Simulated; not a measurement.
**Single-point calculation of C2H2FI**

- system: C2H2FI
- method: revPBE/def2-SVP, RKS, core potentials def2-SVP

The geometry comes from this level: PBE0-D4/def2-TZVP.

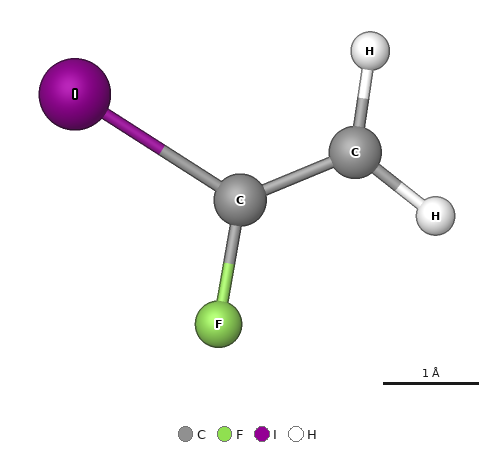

Fig. 1: The structure (ball-and-stick view, seen on its broad side). Bond lengths as drawn: C–C 1.32 Å, C–F 1.33 Å, C–H 1.08 Å and C–I 2.08 Å.

### The input
```yaml
crystal:
  periodic: [false, false, false]
  atoms:
    - {symbol: C, position_ang: [0.560300, 0.096200, 0.562100]}
    - {symbol: C, position_ang: [-0.445900, -0.003200, -0.283400]}
    - {symbol: F, position_ang: [-1.642400, 0.508500, -0.023500]}
    - {symbol: I, position_ang: [-0.370000, -0.947600, -2.132200]}
    - {symbol: H, position_ang: [0.416800, 0.611100, 1.504500]}
    - {symbol: H, position_ang: [1.523300, -0.328900, 0.326300]}
basis:
  gaussian:
    orbitals: def2-SVP
output: {orbitals: {seedname: orbitals}}
accuracy: high
magnetization:
  spin_polarized: false
hamiltonian:
  xc: {name: revPBE}
```

Hardware: 1 thread of Arm Neoverse V2, 24 GiB of memory available, shared host.

Run as:
```bash
dft run job.yaml --threads 1 --pin off --max-ram 2610MiB --events-out events.jsonl --progress --plain --runs-dir runs
```

### The program's output
```
Functional definition: revPBE
  name "revPBE"
  parameter kappa = 1.245
  parameter beta = 0.06672455060314922
  exchange = pbe_x(kappa = kappa, mu = beta*pi^2/3)
  correlation = pbe_c(beta = beta)
1845 factors; integrals over basis functions are off by at most 3.4e-9 eV
mean field evaluation 1: about -12911.6269 eV, gradient 5.3e1 eV
mean field evaluation 2: about -12894.9518 eV, gradient 8.5e1 eV
mean field evaluation 4: about -12918.7727 eV, gradient 1.3e1 eV
mean field evaluation 8: about -12919.1559 eV, gradient 9.3e-1 eV
mean field evaluation 16: about -12919.1576 eV, gradient 5.7e-5 eV
mean field -12919.15758680 eV, -474.7702843955 hartree, gradient 5.6e-9 eV, S^2 0.000000; 0 other end points of the search recorded, 0 dependent functions left out
reference -12919.15758976 eV, -474.7702845043 hartree; 24, 24 occupied and 54, 54 virtual orbitals, 1845 factors
Total energy: -12919.15758976 eV, -474.7702845043 hartree
```

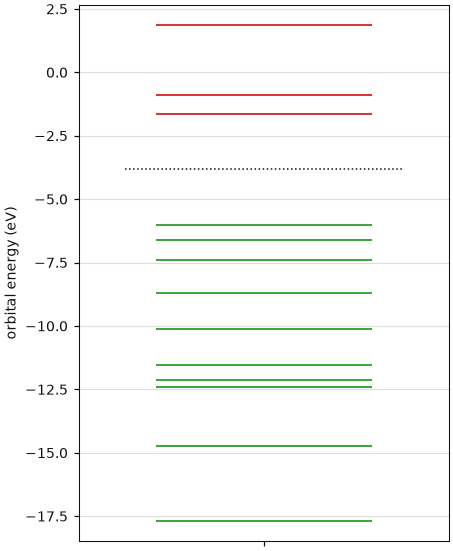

Fig. 2: Orbital energies near the frontier; the dotted line parts filled from empty levels, and levels within 0.02 eV of each other stand side by side. Highest filled −6.00 eV, lowest empty −1.65 eV, 4.35 eV apart.

### Summary

```tsv
quantity	value
outcome	converged
total energy	−474.770285 hartree
basis functions	78
SCF solution under orbital rotations	stable
HOMO	−6.00 eV
LUMO	−1.65 eV
wall time	5.7 s
peak memory	0.2 GiB
```
